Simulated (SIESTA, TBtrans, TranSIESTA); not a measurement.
# Green-function transport: benzoquinonedithiolate between two C chains (relaxed at zero bias, lead layers held), part 2 of 5

How does benzoquinonedithiolate between two C chains (relaxed at zero bias, lead layers held) carry current as the voltage rises? The current runs along the third cell vector; the first and last atoms are layers of the leads.

SIESTA 5.4.2, TranSIESTA 5.4.2 and TBtrans 5.4.2; PBEsol, numerical atomic orbitals (DZP), PseudoDojo norm-conserving files converted to PSML; Green functions with half-infinite leads (the session's first sound run).

So far. Step 2 (Relaxing the channel): The path lists 15 of the run's 16 geometries; the energy of the last one is missing from the table. From the first geometry to the last the energy changes by -2.76 eV. Step 3 (One principal layer of the lead): SIESTA lists orbital radii in bohr. The longest on the lead's atoms, 5.41 bohr, is 2.86 Å, so two such orbitals overlap up to 5.73 Å; the nearest atoms of layers two apart are 8.96 Å apart.

**4. The junction at zero bias**

This step: PBEsol, numerical atomic orbitals (DZP), PseudoDojo norm-conserving files converted to PSML; open system by non-equilibrium Green functions (TranSIESTA 5.4.2).

System of this step: benzoquinonedithiolate between two C chains as built, then relaxed. The cell holds 28 atoms: 22 C, 2 S, 2 H and 2 O. Cell: a = 11.577 Å, b = 9.000 Å, c = 28.736 Å, α = 90.0°, β = 90.0°, γ = 90.0°. Regions: left electrode layer, 6 atoms (6 C); scattering region, 16 atoms (10 C, 2 S, 2 H and 2 O); right electrode layer, 6 atoms (6 C). Vacuum lies along a and b. The structure's axis is c.

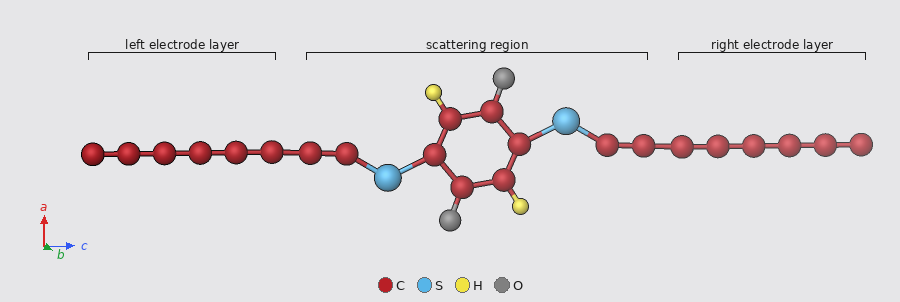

The cell of this step (carbon red, sulfur blue, hydrogen yellow, oxygen grey).

The scattering region is made self-consistent with the leads attached; the density comes from a contour in the complex plane, and the charge is free to flow in or out.

DEV.fdf

```
SystemLabel DEV
NumberOfAtoms 28
NumberOfSpecies 4
%block ChemicalSpeciesLabel
  1 6 C
  2 16 S
  3 1 H
  4 8 O
%endblock ChemicalSpeciesLabel
LatticeConstant 1.0 Ang
%block LatticeVectors
  11.576777 0.000000 0.000000
  0.000000 9.000000 0.000000
  0.000000 0.000000 28.736036
%endblock LatticeVectors
AtomicCoordinatesFormat Ang
%block AtomicCoordinatesAndAtomicSpecies
  5.788388 4.500000 0.640000 1
  5.788388 4.500000 1.920000 1
  5.788388 4.500000 3.200000 1
  5.788388 4.500000 4.480000 1
  5.788388 4.500000 5.760000 1
  5.788388 4.500000 7.040000 1
  5.734575 4.499999 8.413759 1
  5.692324 4.499998 9.711404 1
  4.827223 4.499996 11.182166 2
  7.822056 4.499995 12.815338 3
  5.619416 4.499996 12.852201 1
  6.879861 4.499996 13.409539 1
  3.290854 4.499996 13.409438 4
  4.453822 4.499996 13.836277 1
  7.122952 4.499996 14.899761 1
  8.285916 4.499997 15.326602 4
  4.696909 4.499996 15.326494 1
  5.957357 4.499997 15.883843 1
  3.754712 4.499996 15.920701 3
  6.749539 4.499999 17.553878 2
  5.884462 4.499999 19.024596 1
  5.842196 4.500000 20.322343 1
  5.788388 4.500000 21.696036 1
  5.788388 4.500000 22.976036 1
  5.788388 4.500000 24.256036 1
  5.788388 4.500000 25.536036 1
  5.788388 4.500000 26.816036 1
  5.788388 4.500000 28.096036 1
%endblock AtomicCoordinatesAndAtomicSpecies
XC.Functional GGA
XC.Authors PBEsol
PAO.BasisSize DZP
PAO.EnergyShift 0.01 Ry
PAO.SplitNorm 0.15
Mesh.Cutoff 300 Ry
ElectronicTemperature 300 K
Spin non-polarized
MaxSCFIterations 200
SCF.MustConverge true
SCF.DM.Tolerance 0.002
SCF.H.Tolerance 0.03 eV
TS.SCF.DM.Tolerance 0.0001
TS.SCF.H.Tolerance 2.205e-04 Ry
SCF.Mixer.Method Pulay
SCF.Mixer.Weight 0.1
SCF.Mixer.History 10
WriteMullikenPop 1
%block kgrid.MonkhorstPack
  1 0 0 0.0
  0 1 0 0.0
  0 0 6 0.0
%endblock kgrid.MonkhorstPack
%block TS.Elecs
  Left
  Right
%endblock TS.Elecs
%block TS.Elec.Left
  HS ELEC.TSHS
  DM-init bulk
  chemical-potential Left
  semi-inf-direction -A3
  electrode-position 1
  bulk true
  Eta 0.0001 eV
  Out-of-core true
  tbt.Out-of-core false
%endblock TS.Elec.Left
%block TS.Elec.Right
  HS ELEC.TSHS
  DM-init bulk
  chemical-potential Right
  semi-inf-direction +A3
  electrode-position end -1
  bulk true
  Eta 0.0001 eV
  Out-of-core true
  tbt.Out-of-core false
%endblock TS.Elec.Right
%block TS.ChemPots
  Left
  Right
%endblock TS.ChemPots
%block TS.ChemPot.Left
  mu V/2
  contour.eq
    begin
      C-Left
      T-Left
    end
%endblock TS.ChemPot.Left
%block TS.Contour.C-Left
  part circle
  from -40.0 eV + V/2 to -10 kT + V/2
  points 25
  method g-legendre
%endblock TS.Contour.C-Left
%block TS.Contour.T-Left
  part tail
  from prev to inf
  points 10
  method g-fermi
%endblock TS.Contour.T-Left
%block TS.ChemPot.Right
  mu -V/2
  contour.eq
    begin
      C-Right
      T-Right
    end
%endblock TS.ChemPot.Right
%block TS.Contour.C-Right
  part circle
  from -40.0 eV - V/2 to -10 kT - V/2
  points 25
  method g-legendre
%endblock TS.Contour.C-Right
%block TS.Contour.T-Right
  part tail
  from prev to inf
  points 10
  method g-fermi
%endblock TS.Contour.T-Right
TS.Elecs.Neglect.Principal true
TS.Contours.Eq.Pole 2.5 eV
%block TS.Contours.nEq
  neq
%endblock TS.Contours.nEq
%block TS.Contour.nEq.neq
  part line
  from -|V|/2 - 5 kT to |V|/2 + 5 kT
  delta 0.02 eV
  method mid-rule
%endblock TS.Contour.nEq.neq
SaveElectrostaticPotential true
DM.UseSaveDM true
SolutionMethod transiesta
TS.Voltage 0 eV
TS.SCF.dQ.Converge false
TS.Contours.nEq.Eta 0.005 eV
```

The run is started by

```bash
OMP_NUM_THREADS=1 mpirun -n 4 siesta DEV.fdf > main.scf0.out
```

Log:

```text
[set-up: chosen lines alone; mixer, timer, moment and ruler lines and repeats of a warning are left out throughout]
                           *  WELCOME TO SIESTA  *
reinit: Reading from file DEV.fdf
reinit: System Label: DEV
# WARNING: This information might be incomplete!
siesta: System type = chain
initatomlists: Number of atoms, orbitals, and projectors:     28   348   248
redata: Spin configuration                          = none
redata: Mesh Cutoff                                 =   300.0000 Ry
redata: Max. number of SCF Iter                     =      200
Total number of electrons:   114.000000
siesta: k-grid: Number of k-points = 4
ts: Voltage                                         =    0.0000 Volts
ts: Electronic temperature                          =  300.000000 K
ts: Solution method                                 =    BTD
ts:           >> Electrodes <<
ts: >> Left
ts:   Semi-infinite direction for electrode         = negative wrt. E3
ts:   Chemical shift                                =    0.000000 eV
ts:   Electronic temperature                        =  300.000000 K
ts:   Bulk H, S in electrode region                 =    T
ts: >> Right
ts:   Semi-infinite direction for electrode         = positive wrt. E3
ts:   Chemical shift                                =    0.000000 eV
ts:   Electronic temperature                        =  300.000000 K
ts:   Bulk H, S in electrode region                 =    T
ts:            >> Residual contour <<
ts:    Number of poles                              =   16
ts:          >> Equilibrium contour <<
 Left principal cell is perfect!
 Right principal cell is perfect!
Attempting to read DM, EDM from TSDE file... Failed...
Attempting to read DM from file... Failed...
transiesta: Initialization run using siesta
InitMesh: MESH = 128 x 96 x 300 = 3686400
InitMesh: Mesh cutoff (required, used) =   300.000   301.225 Ry
[...]
iscf     Eharris(eV)        E_KS(eV)     FreeEng(eV)     dDmax    Ef(eV) dHmax(eV)
   scf:    1    -5067.510915    -5071.306510    -5071.306591  1.943692 -5.754423 13.987853
   scf:    2    -5086.626764    -5081.687465    -5081.687470  0.148332 -5.996351  4.731497
   scf:    3    -5084.698860    -5083.304533    -5083.304536  0.038206 -5.830750  3.306857
   scf:    4    -5085.608037    -5084.980909    -5084.980911  0.057329 -5.325607  1.506167
   scf:    5    -5085.341985    -5085.216732    -5085.216742  0.026886 -4.982045  0.939543
   scf:    6    -5085.311197    -5085.271512    -5085.271523  0.009764 -4.902773  0.430426
   scf:    7    -5085.305149    -5085.293045    -5085.293054  0.005125 -4.860034  0.122703
   scf:    8    -5085.297462    -5085.295545    -5085.295554  0.001552 -4.849020  0.071260
   scf:    9    -5085.296844    -5085.296369    -5085.296377  0.002229 -4.851144  0.039678
   scf:   10    -5085.296778    -5085.296614    -5085.296622  0.000973 -4.856741  0.023146
SCF Convergence by DM+H criterion
max |DM_out - DM_in|         :     0.0009733310
max |H_out - H_in|      (eV) :     0.0231461974
SCF cycle converged after 10 iterations
[...]
*  WELCOME TO TRANSIESTA  *
[...]
transiesta: Initializing bulk DM in electrodes.
[...]
transiesta: Charge distribution, target =    114.00000
Total charge                  [Q]  :    113.76396
Device                        [D]  :     64.40512
Left                          [E1] :    22.36291
Left                 / device [C1] :     1.49791
Right                         [E2] :    22.36291
Right                / device [C2] :     1.49803
Other                         [O]  :      1.63709
Excess charge                [dQ]  : -2.36040E-01
ts-q:         D        E1        C1        E2        C2         dQ
ts-q:    66.329    22.363    -3.626    22.363    -3.710 -0.864E+01
[...]
iscf     Eharris(eV)        E_KS(eV)     FreeEng(eV)     dDmax    Ef(eV) dHmax(eV)
ts-scf:    1    -5484.554162    -6001.231857    -6001.231857 11.828684 -4.856741 49.512595
ts-q:    71.713    22.363     1.503    22.363     1.504  0.708E+01
ts-scf:    2    -6032.467611    -6295.908844    -6295.908844 10.174954 -4.856741 40.188108
ts-q:    67.466    22.363     1.449    22.363     1.449  0.273E+01
ts-scf:    3    -6323.275130    -6318.871283    -6318.871283  1.650793 -4.856741 21.490432
ts-q:    67.055    22.363     1.468    22.363     1.468  0.235E+01
ts-scf:    4    -6327.437056    -6323.393229    -6323.393229  0.799043 -4.856741 17.770128
ts-q:    66.308    22.363     1.541    22.363     1.539  0.175E+01
ts-scf:    5    -6324.460027    -6324.598701    -6324.598701  1.306797 -4.856741 12.040943
ts-q:    65.404    22.363     1.601    22.363     1.600  0.969E+00
ts-scf:    6    -6314.278455    -6319.748258    -6319.748258  0.862278 -4.856741  7.566523
ts-q:    64.161    22.363     1.394    22.363     1.391 -0.691E+00
[... further lines left out ...]
ts-q:    64.368    22.363     1.575    22.363     1.575 -0.119E+00
ts-scf:   22    -6304.950262    -6305.416014    -6305.416014  0.013523 -4.856741  0.345429
ts-q:    64.389    22.363     1.578    22.363     1.578 -0.913E-01
ts-scf:   23    -6306.227391    -6305.820366    -6305.820366  0.007869 -4.856741  0.179316
ts-q:    64.467    22.363     1.592    22.363     1.594  0.159E-01
ts-scf:   24    -6309.404417    -6307.622390    -6307.622390  0.053752 -4.856741  0.602658
ts-q:    64.408    22.363     1.581    22.363     1.582 -0.669E-01
ts-scf:   25    -6304.859768    -6306.256049    -6306.256049  0.037880 -4.856741  0.017169
ts-q:    64.406    22.363     1.581    22.363     1.581 -0.697E-01
ts-scf:   26    -6306.175312    -6306.215910    -6306.215910  0.002717 -4.856741  0.017912
ts-q:    64.405    22.363     1.581    22.363     1.581 -0.707E-01
ts-scf:   27    -6306.184455    -6306.200260    -6306.200260  0.000878 -4.856741  0.014670
ts-q:    64.406    22.363     1.581    22.363     1.581 -0.692E-01
ts-scf:   28    -6306.252374    -6306.226213    -6306.226213  0.001327 -4.856741  0.003050
ts-q:    64.406    22.363     1.581    22.363     1.581 -0.702E-01
ts-scf:   29    -6306.193186    -6306.209773    -6306.209773  0.000552 -4.856741  0.004466
ts-q:    64.406    22.363     1.581    22.363     1.581 -0.696E-01
ts-scf:   30    -6306.230070    -6306.219876    -6306.219876  0.000406 -4.856741  0.000859
ts-q:    64.406    22.363     1.581    22.363     1.581 -0.697E-01
ts-scf:   31    -6306.216326    -6306.218110    -6306.218110  0.000106 -4.856741  0.000488
ts-q:    64.406    22.363     1.581    22.363     1.581 -0.696E-01
ts-scf:   32    -6306.221792    -6306.219943    -6306.219943  0.000106 -4.856741  0.000494
ts-q:    64.406    22.363     1.581    22.363     1.581 -0.696E-01
ts-scf:   33    -6306.217306    -6306.218630    -6306.218630  0.000068 -4.856741  0.000157
SCF Convergence by DM+H criterion
max |DM_out - DM_in|         :     0.0000684837
max |H_out - H_in|      (eV) :     0.0001566270
     Q(TS) - Q(dev)          :    -0.0696452742
SCF cycle converged after 33 iterations
[...]
siesta: E_KS(eV) =            -5083.5430
[...]
Max    2.322345    constrained
[...]
Max    0.751862    constrained
[...]
transiesta: Charge distribution, target =    114.00000
Total charge                  [Q]  :    113.93035
Device                        [D]  :     64.40606
Left                          [E1] :    22.36291
Left                 / device [C1] :     1.58065
Right                         [E2] :    22.36291
Right                / device [C2] :     1.58073
Other                         [O]  :      1.63709
Excess charge                [dQ]  : -6.96453E-02
[...]
siesta: Final energy (eV):
siesta:  Band Struct. =   -1502.276988
siesta:       Kinetic =    3218.755422
siesta:       Hartree =    8009.590541
siesta:         Edftu =       0.000000
siesta:       Eso     =       0.000000
siesta:    Ext. field =       0.000000
siesta:         Exch. =   -1501.497388
siesta:         Corr. =    -149.148865
siesta:     Bulk bias =       0.000000
siesta:   Exch.-corr. =   -1650.646253
siesta:  Ion-electron =  -18946.573065
siesta:       Ion-ion =    4285.330348
siesta:       Ekinion =       0.000000
siesta: D3 dispersion =       0.000000
siesta:         Total =   -5083.543007
ts:         E-dN  =       0.000000
ts:     Band Stru =    -905.196103
ts:       Kinetic =    1931.310501
ts:      Ion-elec =  -18881.803767
ts:         Total =   -6306.218630
siesta:         Fermi =      -4.856741
siesta: Atomic forces (eV/Ang):
siesta:      1    0.000056    0.000000    0.008113
siesta:      2    0.000249    0.000000    0.011876
siesta:      3    0.000794    0.000000    0.003891
siesta:      4    0.002282    0.000000   -0.022877
siesta:      5    0.067405    0.000001    0.761796
siesta:      6    0.591488    0.000009    2.322345
siesta:      7   -0.717710   -0.000012    0.743964
siesta:      8   -0.001575   -0.000000    0.317438
siesta:      9   -0.012785    0.000001   -0.175862
siesta:     10   -0.001640    0.000002    0.022708
siesta:     11    0.021100    0.000003    0.080066
siesta:     12   -0.005161   -0.000006    0.016362
siesta:     13   -0.006187    0.000002   -0.008521
siesta:     14    0.008192   -0.000001   -0.019311
siesta:     15   -0.008397    0.000012    0.019404
siesta:     16    0.006348   -0.000002    0.008464
siesta:     17    0.005311    0.000003   -0.016024
siesta:     18   -0.021394   -0.000004   -0.080502
siesta:     19    0.001754    0.000000   -0.022810
siesta:     20    0.013247   -0.000001    0.175569
siesta:     21    0.000828    0.000001   -0.310476
siesta:     22    0.718195   -0.000002   -0.751862
siesta:     23   -0.591652    0.000000   -2.321435
siesta:     24   -0.067372    0.000000   -0.761396
siesta:     25   -0.002280    0.000000    0.022858
siesta:     26   -0.000794    0.000000   -0.003883
siesta:     27   -0.000249    0.000000   -0.011859
siesta:     28   -0.000056    0.000000   -0.008094
siesta: ----------------------------------------
siesta:    Tot   -0.000003    0.000005   -0.000059
[...]
WARNING: BASIS_ENTHALPY and BASIS_HARRIS_ENTHALPY files are deprecated. They will be removed in future releases.
[...]
Mulliken Atomic Populations:
Atom #   charge [q] valence [e]  Species
     1    -0.000000    4.000000  C
     2    -0.000000    4.000000  C
     3     0.000007    3.999993  C
     4    -0.000442    4.000442  C
     5    -0.024891    4.024891  C
     6     0.053546    3.946454  C
     7    -0.048735    4.048735  C
     8    -0.070742    4.070742  C
     9     0.185673    5.814327  S
    10    -0.202191    1.202191  H
    11     0.053481    3.946519  C
    12     0.208485    3.791515  C
    13     0.020592    5.979408  O
    14    -0.139958    4.139958  C
    15    -0.139959    4.139959  C
    16     0.020596    5.979404  O
    17     0.208485    3.791515  C
    18     0.053475    3.946525  C
    19    -0.202189    1.202189  H
    20     0.185697    5.814303  S
    21    -0.070742    4.070742  C
    22    -0.048719    4.048719  C
    23     0.053491    3.946509  C
    24    -0.024879    4.024879  C
    25    -0.000441    4.000441  C
    26     0.000007    3.999993  C
    27     0.000000    4.000000  C
    28     0.000000    4.000000  C
--------------------
 Total     0.069645
[...]
dhscf: Vacuum level (max, mean) =    0.234292   -0.175456 eV
[...]
Job completed
Job completed
```

Wall time 41 s (4 MPI ranks of Arm Neoverse V1, shared host); peak memory 1.3 GiB.

This step gave:

```yaml
orbitals: 348
excess_charge_of_the_open_region: -0.0696 e
```

The open region is not held to a fixed charge; it ends 0.070 electron under neutrality, which can shift levels.

(Part 2 of 5 ends here.)

[Logs are printed without paths, hosts, clocks, repeated set-up lines and the standing remarks that a program may print on its own settings, such as how far it seeks lower states.]

[Hosts, paths, dates, database ids (printed as entryN), source tags and the programs' standing remarks are cut or masked in the printed files.]

[The hand estimate by Mott's formula is printed only where it lies within 25 % of the full integral.]
